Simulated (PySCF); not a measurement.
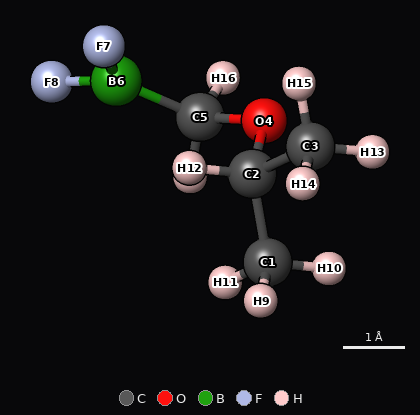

**Figure 1.** The input geometry (ball-and-stick view, seen at a tilt; atoms are numbered from 1 in the order of the input).

## C4H9BF2O: excited-state calculation

The run: excited-state calculation of C4H9BF2O. Method and program: TDDFT PBE0/def2-SVPD, vertical, gas phase, core orbitals frozen in the response (PySCF 2.14.0).

Some settings of this run were made unusual or wrong on purpose. The geometry comes from this level: GFN2-xTB.

Input:
```
{"job": {"kind": "uv", "xc": "PBE0", "basis": "def2-SVPD", "nstates": 6, "ntriplets": 0, "tda": false, "grid": 0, "scf": {"max_cycle": 63}}, "charge": 0, "multiplicity": 1}
C     -1.207815     1.029967    -0.822174
C     -0.606050     0.099495     0.234165
C     -1.701254    -0.598570     1.033082
O      0.179733    -0.928339    -0.358051
C      1.480153    -0.548154    -0.764444
B      2.499616    -0.120806     0.381514
F      2.287960    -0.222555     1.673547
F      3.690303     0.356721     0.072962
H     -1.839186     1.771790    -0.341377
H     -1.807758     0.450817    -1.519975
H     -0.429941     1.549506    -1.377216
H      0.024698     0.690907     0.916446
H     -2.318999    -1.189648     0.362974
H     -2.319918     0.135135     1.541448
H     -1.255138    -1.262624     1.767438
H      1.881280    -1.435611    -1.270138
H      1.435317     0.233999    -1.540110
```

The first line tells a small driver script what to run in PySCF; the rest is the geometry in Å.

Run on 1 CPU thread, shared host.

Launched with:
```bash
OMP_NUM_THREADS=1 python <driver script> task.json out
```

Output:
```
final grid: 14272 points
cycle   1  E = -456.7267857090  dE =  7.646e-01  |g| = 7.689e-01  |ddm| = 5.670e+00
cycle   2  E = -456.6166469915  dE =  1.101e-01  |g| = 1.117e+00  |ddm| = 1.938e+00
cycle   3  E = -456.8386721027  dE = -2.220e-01  |g| = 9.995e-02  |ddm| = 1.120e+00
cycle   4  E = -456.8404412143  dE = -1.769e-03  |g| = 3.869e-02  |ddm| = 1.418e-01
cycle   5  E = -456.8407250447  dE = -2.838e-04  |g| = 1.057e-02  |ddm| = 4.984e-02
cycle   6  E = -456.8407437168  dE = -1.867e-05  |g| = 2.825e-03  |ddm| = 1.272e-02
cycle   7  E = -456.8407453460  dE = -1.629e-06  |g| = 2.652e-04  |ddm| = 4.063e-03
cycle   8  E = -456.8407453599  dE = -1.394e-08  |g| = 1.224e-04  |ddm| = 6.762e-04
cycle   9  E = -456.8407453624  dE = -2.473e-09  |g| = 4.414e-05  |ddm| = 1.639e-04
cycle  10  E = -456.8407453627  dE = -3.359e-10  |g| = 8.438e-06  |ddm| = 5.878e-05
converged SCF energy = -456.8407453627

Static polarisability (au): isotropic 67.449, principal 60.429 65.701 76.217

Singlet excitations
state   eV       nm        f      main configurations
  1   6.1749    200.8   0.00506   H->L 0.99
  2   6.7112    184.7   0.00749   H->L+1 0.97
  3   7.5295    164.7   0.01578   H->L+2 0.93
  4   7.7196    160.6   0.01637   H-1->L 0.95
  5   7.8329    158.3   0.02863   H->L+3 0.93
  6   7.9347    156.3   0.00463   H->L+4 0.81, H->L+5 0.11
```

What the run reported:

```tsv
quantity	value
outcome	converged
total energy	−456.840745 hartree
HOMO	−7.53 eV
LUMO	−0.02 eV
dipole moment	1.43 D
mean polarisability	67.45 a.u.
lowest excitation	6.17 eV
wall time	28 s
peak memory	0.91 GiB
```

Diagnosis:

Some settings of this run were drawn to be unusual or wrong; see grid = 0. It converged; results that depend on the unusual settings are not reference values.

Hardware used: one thread of Arm Neoverse V1. The machine was shared with other jobs.
